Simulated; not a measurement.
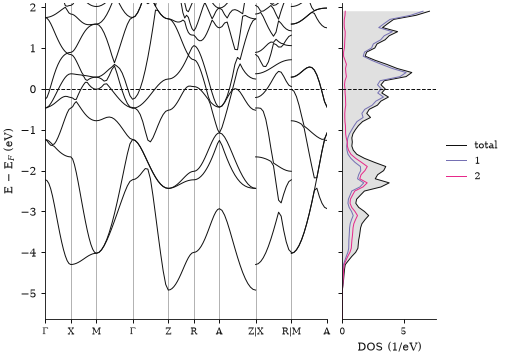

Band structure and density of states. Energies are counted from the Fermi level. The partial curves are projected on Löwdin-orthogonalised atomic shells.

Structure: Sc₂Si, space group P4/mmm, 3 atoms in the cell.

Method: DFT PBE, scalar-relativistic, plane waves, PAW, no spin polarisation, 10×10×14 k mesh.

Assign each number in the legend. The candidates: Sc, Si.

Answer. 1 is Sc; 2 is Si.

Is there a gap at the Fermi level?

Answer. A metal: 3 bands cross the Fermi level along this path.

The structure is an invented one, so it need not be a known or stable phase.

Timing: the PBE single point behind this (3 atoms in its input) took 21 s of wall time on one thread of AMD EPYC 9R45 (Zen 5), with a peak memory of 0.55 GiB. The host was shared, so the time is rough. The program was a development build.
